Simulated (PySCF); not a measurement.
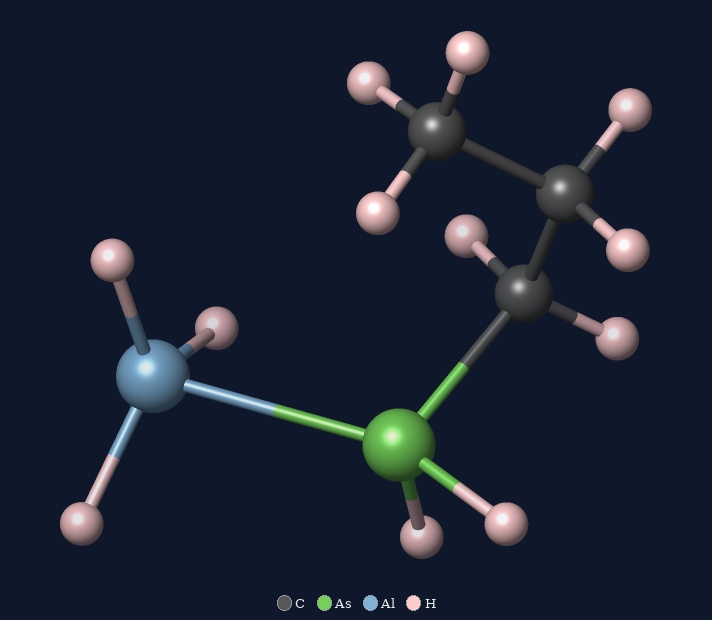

Computed geometry: GFN2-xTB optimisation. No frequency run is at hand to confirm it as a minimum. Method: B3LYP/pcJ-1 (pcSseg-1 on As), gas phase (PySCF 2.14.0).

**What is the dipole moment?**

4.07 D.

The geometry is semi-empirical. Around Al, As such bond lengths and angles can be off by a tenth of an ångström or more and by several degrees, and values that hang on the shape move with them.

The PySCF run behind this (17 atoms in its input) took 85 s of wall time on one thread of Arm Neoverse V2, with a peak memory of 1.2 GiB. The host was shared with other jobs, which can slow a run.
